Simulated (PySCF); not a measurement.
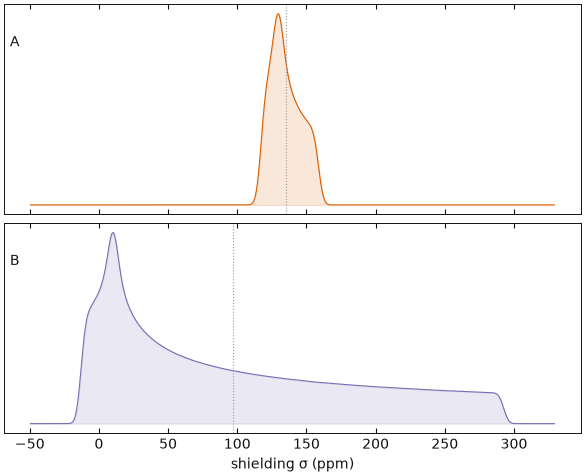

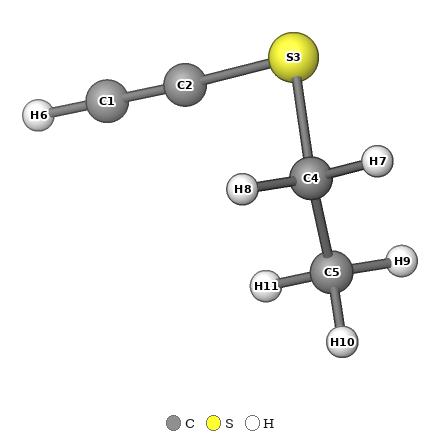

Static powder patterns (¹³C) from GIAO shielding tensors of C₄H₆S, SMILES C#CSCC, WP04/pcSseg-2 (IEF-PCM chloroform), PySCF 2.14.0, at a PBE0-D3(BJ)/def2-TZVP geometry (no frequency check); absolute shielding, one fixed geometry of the isolated molecule without any motion, no dipolar terms. The dotted line is the isotropic value; skew is 3(σiso − σ22)/span.

**The panels belong to C2 and C4. Which is which?**

panel A: C4, σ11, σ22, σ33 = 117, 130, 159 ppm, isotropic 135, span 42 ppm, skew 0.40; panel B: C2, σ11, σ22, σ33 = −13, 10, 293 ppm, isotropic 97, span 305 ppm, skew 0.85.

Known limits of this run: one conformer of a flexible molecule.

Run time: the WP04/pcSseg-2 NMR shielding run behind this (11 atoms in its input) took 66 s of wall time on one thread of Arm Neoverse N1, with a peak memory of 1.1 GiB. The host was shared with other jobs, which can slow a run.
